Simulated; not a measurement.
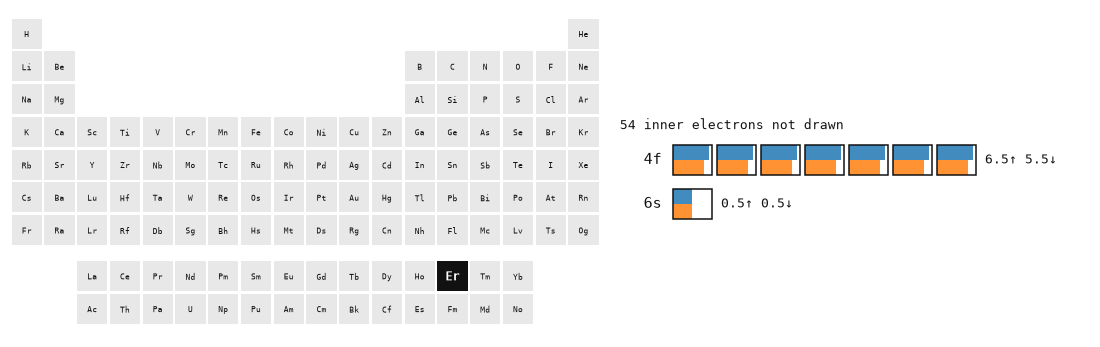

Figure 1. Left, the place of erbium in the periodic table; right, the outer shells as the input fills them: a box for each of the 2l + 1 orbitals, shaded by the share of the shell that is filled, up spin in the upper half and down spin in the lower, with the electron count at the right.

**Run report: Er⁺, atomic calculation**

Er⁺, configuration [Xe] 4f6.5 4f5.5 6s0.5 6s0.5. Level asked for: scalar-relativistic Kohn-Sham, SCAN, spin-polarised, spherical densities, finite nucleus (a radial solver).

### Input
```
Z 68
configuration [Xe] 4f6.5 4f5.5 6s0.5 6s0.5
relativity scalar-relativistic
functional scan,scan
spin polarised
nucleus finite rms 5.2516 fm
c 137.035999084
```

Energies in input and log are in hartree, lengths in bohr (the nuclear radius in fm).

### Log
```
1s      1   1.0000       -2112.46859290
2s      1   1.0000        -357.48691631
2p      1   3.0000        -316.57182080
3s      1   1.0000         -81.89934347
3p      1   3.0000         -69.35473929
3d      1   5.0000         -53.58088656
4s      1   1.0000         -17.95388726
4p      1   3.0000         -13.80953601
4d      1   5.0000          -8.22018936
5s      1   1.0000          -3.72342747
6s      1   0.5000          -1.18642568
1s      2   1.0000       -2112.47030795
2s      2   1.0000        -357.48722884
2p      2   3.0000        -316.57278184
3s      2   1.0000         -81.88513751
3p      2   3.0000         -69.34031597
3d      2   5.0000         -53.56965097
4s      2   1.0000         -17.92217111
4p      2   3.0000         -13.77808707
4d      2   5.0000          -8.19011360
4f      2   5.5000          -2.06859107
6s      2   0.5000          -1.18832379
Etot 1.189531628452346e+40
Ekin 3.8443891667515275e+21
Encl -1.6295583364186e+22
Eh 1.189531628452391e+40
Exc -4.510833049992808e+26
err 2.5578391444961864e+29
it 16
```

### Outcome

| quantity | value |
| --- | --- |
| outcome | not converged |
| total energy | 11895316284523458938747451323744119685120.0000 hartree |
| kinetic energy | 3844389166751527469056.0000 hartree |
| electron–nucleus energy | −16295583364186000850944.0000 hartree |
| Hartree energy | 11895316284523911077003987195055459794944.0000 hartree |
| exchange–correlation energy | −451083304999280832438861824.0000 hartree |
| SCF iterations | 16 |
| hardware | 1 CPU thread, shared host |
| wall time | 0.69 s |

### What went wrong

The run did not meet its convergence test in 16 iterations, so its last values are not results.
